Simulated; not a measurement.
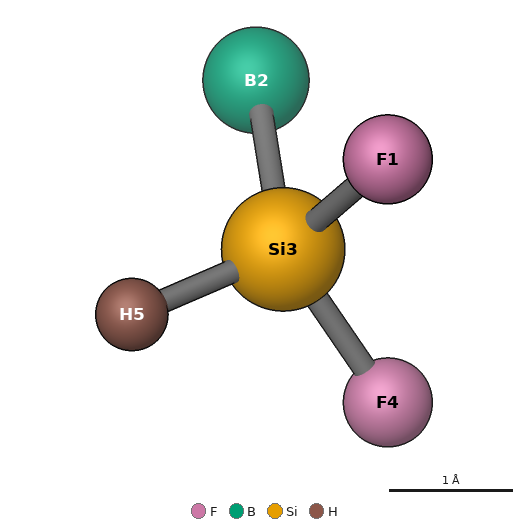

The view is orthographic, and the bar gives the scale. Computed geometry: PBE0-D4/def2-TZVP optimisation. No frequency run is at hand to confirm it as a minimum.

Write Cartesian coordinates in Å in the frame of the picture: x to the right, y up, z towards the viewer, origin at the mean of the atomic positions.

```xyz
5
BF2HSi
F    0.80   0.67   1.21
B   -0.27   1.31  -1.58
Si  -0.05  -0.07   0.08
F    0.80  -1.31  -0.43
H   -1.28  -0.60   0.72
```

Timing: the PBE0-D4/def2-TZVP run behind this (5 atoms in its input) took 19 s on 2 threads of Arm Neoverse V1. The host was shared, and the program was a development build.
